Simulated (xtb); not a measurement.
# C2H5NO2 (SMILES NC1OCO1): GFN0-xTB

We compute a structure relaxation of C2H5NO2. 

Program for the calculation: xtb 6.7.1.

4 further runs of the same task are left out: 4 set aside as unsound or not needed.

## (1) The system as given

C2H5NO2 has 10 atoms, charge 0, and is taken as a singlet. As SMILES, `NC1OCO1`. All atoms were displaced at random from a relaxed shape. The run starts from this shape.

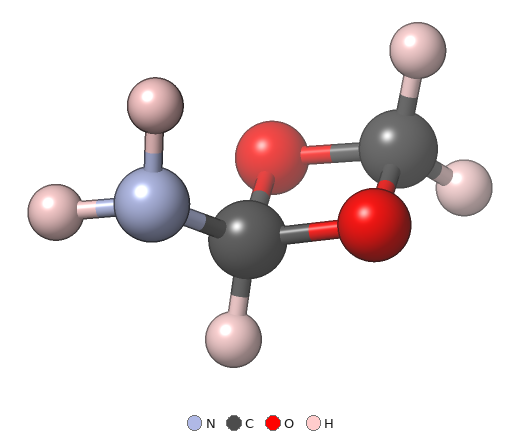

Viewed from a chosen angle; nitrogen light blue, carbon dark grey, oxygen red, hydrogen pink.

## (2) A geometry optimisation at GFN0-xTB

The input, xcontrol:

```
$chrg 0
$spin 0
$end
```

The input, geom.xyz:

```xyz
10

N     -1.13991000     0.74068000     0.85355000
C     -0.60027000    -0.18027000    -0.03685000
O      0.40222000    -1.04190000     0.54049000
C      1.24123000    -0.58644000    -0.44356000
O      0.29039000     0.32094000    -1.09740000
H     -0.42568000     1.42487000     1.34936000
H     -1.87661000     1.41743000     0.39245000
H     -1.41978000    -0.80389000    -0.38515000
H      1.50891000    -1.32316000    -1.12320000
H      2.08023000    -0.01705000    -0.00030000
```

The run is started by

```bash
$ xtb geom.xyz --gfn0 --opt lax --input xcontrol > out.txt 2> xtb.err
```

Log:

```text
* xtb version 6.7.1
[...]
[WARNING] Please study the warnings concerning your input carefully
-1- prog_main_parseArguments: The use of '--gfn0' is discouraged, please use '--gfn 0' next time
########################################################################
[...]
          :  # basis functions                  30          :
[...]
          :  # electrons                        30          :
[...]
 Zeroth order Hamiltonian       ...        0 min,  0.000 sec ( 11.409%)
[...]
   *** GEOMETRY OPTIMIZATION CONVERGED AFTER 8 ITERATIONS ***
[...]
         ::                     SUMMARY                     ::
         :::::::::::::::::::::::::::::::::::::::::::::::::::::
         :: total energy             -16.443039640964 Eh    ::
         :: gradient norm              0.001521778498 Eh/a0 ::
         :: HOMO-LUMO gap              6.271574613434 eV    ::
         ::.................................................::
         :: H0 energy                -16.401339154851 Eh    ::
         :: repulsion energy           0.135797218727 Eh    ::
         :: electrostat energy        -0.114806665857 Eh    ::
         :: -> Gsolv                   0.000000000000 Eh    ::
         ::    -> Gsasa                0.000000000000 Eh    ::
         ::    -> Gshift               0.000000000000 Eh    ::
         :: dispersion energy         -0.002130021653 Eh    ::
         :: short-range corr.         -0.060561017330 Eh    ::
         :: add. restraining           0.000000000000 Eh    ::
         :: total charge               0.000000000000 e     ::
         :::::::::::::::::::::::::::::::::::::::::::::::::::::
[...]
        15        2.0000           -0.4019991             -10.9390 (HOMO)
        16                         -0.1715230              -4.6674 (LUMO)
[...]
     #   Z          covCN         q      C6AA      α(0)
     1   7 N        2.630    -1.196    61.846    11.774
     2   6 C        4.144     0.835    12.049     4.992
     3   8 O        1.704    -0.430    21.249     6.237
     4   6 C        4.157     0.331    17.567     6.028
     5   8 O        1.703    -0.474    22.142     6.366
     6   1 H        0.860     0.437     0.417     1.012
     7   1 H        0.860     0.419     0.446     1.047
     8   1 H        0.925    -0.008     3.193     2.794
     9   1 H        0.924     0.041     2.431     2.438
    10   1 H        0.924     0.044     2.390     2.418
[...]
          | TOTAL ENERGY              -16.443039640964 Eh   |
          | GRADIENT NORM               0.001521778498 Eh/α |
          | HOMO-LUMO GAP               6.271574613434 eV   |
           -------------------------------------------------
[...]
```

Standard error:

```text
normal termination of xtb
```

It also wrote xtbopt.xyz:

```text
10
 energy: -16.443039640964 gnorm: 0.001521778498 xtb: 6.7.1
N           -1.10112481489579        0.79279514205777        0.83955675046042
C           -0.63920660193936       -0.21656846623731       -0.05508843189606
O            0.33577324532556       -1.03068807136186        0.56271433521199
C            1.23712473143515       -0.53932039978763       -0.42969885604530
O            0.24439992633685        0.26262990329029       -1.06516561834961
H           -0.35912482734329        1.34568284284277        1.24253750773157
H           -1.84807173873738        1.37828293225878        0.49848783857204
H           -1.49572947192893       -0.74871533739649       -0.45397268318321
H            1.62094653727278       -1.33248067767792       -1.07606529128492
H            2.06574301447441        0.03959213201160       -0.01391555121691
```

Wall time 0.062 s (1 thread of Intel Xeon at 2.70GHz, shared host).

Steps, from the record of the run:

```
step  energy from the first frame kept (eV)
   0                                 0.0000
   1                                -0.4652
   2                                -0.5614
   3                                -0.5714
   4                                -0.5736
   5                                -0.5749
   6                                -0.5755
   7                                -0.5760
```

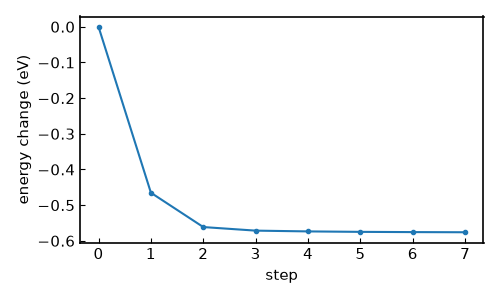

Energy along the run.

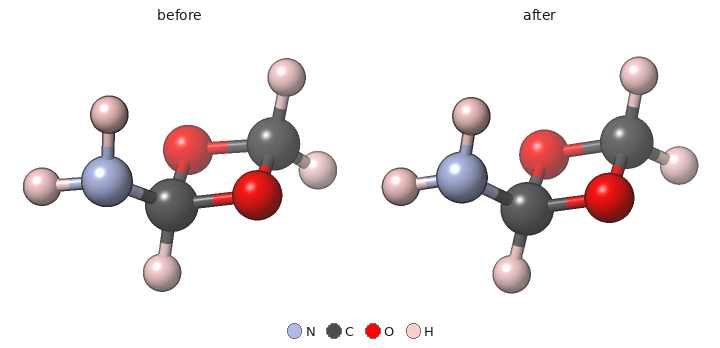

Before and after, at one scale.

After the run. Bond lengths: N1–C2 1.426 Å, C2–O3 1.412 Å, O3–C4 1.428 Å, C2–O5 1.425 Å, C4–O5 1.426 Å, N1–H6 1.009 Å, N1–H7 1.008 Å, C2–H8 1.084 Å, C4–H9 1.093 Å, C4–H10 1.093 Å. Some angles: N1–C2–O3 110.9°, N1–C2–O5 114.1°, O3–C2–O5 94.3°, C2–O3–C4 86.2°, O3–C4–O5 93.7°, C2–O5–C4 85.8°, N1–C2–H8 108.8°, O3–C2–H8 115.0°, O5–C2–H8 113.2°, C2–N1–H6 113.6°.

## (3) Outcome

Level: GFN0-xTB.

| quantity | value |
| --- | --- |
| total energy at the end | -16.44304 Eh |
| dipole moment | 1.22 D |
| HOMO energy | -10.94 eV |
| LUMO energy | -4.67 eV |
| HOMO–LUMO gap | 6.27 eV |
| dispersion energy | -5.59 kJ/mol |
| mean polarisability (D4 model) | 45.1 bohr³ |

In words: At the final geometry: Bond lengths: N1–C2 1.426 Å, C2–O3 1.412 Å, O3–C4 1.428 Å, C2–O5 1.425 Å, C4–O5 1.426 Å, N1–H6 1.009 Å, N1–H7 1.008 Å, C2–H8 1.084 Å, C4–H9 1.093 Å, C4–H10 1.093 Å. Some angles: N1–C2–O3 110.9°, N1–C2–O5 114.1°, O3–C2–O5 94.3°, C2–O3–C4 86.2°, O3–C4–O5 93.7°, C2–O5–C4 85.8°, N1–C2–H8 108.8°, O3–C2–H8 115.0°, O5–C2–H8 113.2°, C2–N1–H6 113.6°. The optimisation took 8 steps and changed the energy by -0.576 eV.
